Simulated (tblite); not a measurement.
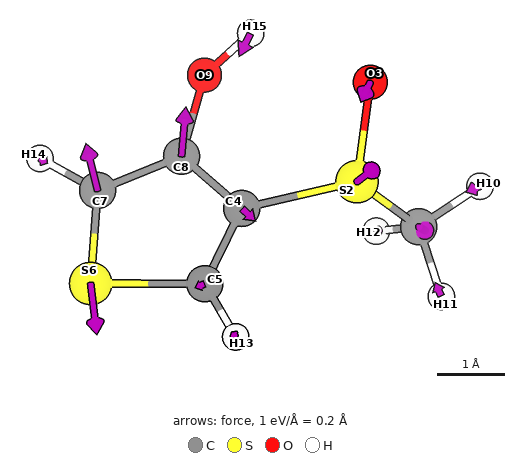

Starting geometry of C5H6O2S2 with the computed forces as purple arrows. A ball-and-stick model, seen at a tilt.

The calculation used tblite, GFN2-xTB geometry optimisation, gas phase. 

Is this structure relaxed? If not, where do the atoms go?

Answer. It isn't relaxed: the largest force vector, on an S atom, is 4.93 eV/Å. The final displacements have little in common with the starting forces (cosine between the two patterns 0.27). Over 76 geometry steps the energy falls by 34.3 kcal/mol. The largest move after the best rigid fit is that of an H atom, 0.64 Å. By element the largest moves are H 0.64 Å, O 0.44 Å, S 0.27 Å, C 0.17 Å. Near-neighbour distances that change, for instance: C–S 1.599 → 1.720 Å, C–S 1.771 → 1.848 Å, C–C 1.364 → 1.429 Å, C–O 1.407 → 1.342 Å. Among the angles between lasting bonds that change: C–S–C 109.7° → 94.3°, C–O–H 121.6° → 107.8°, C–S–O 115.0° → 105.1°. Among other motions, torsion angles change about C–S by about 35°, C–O by about 25°. Cost: 0.39 s on 1 thread of AMD EPYC 9R45 96-Core Processor, on a shared host.
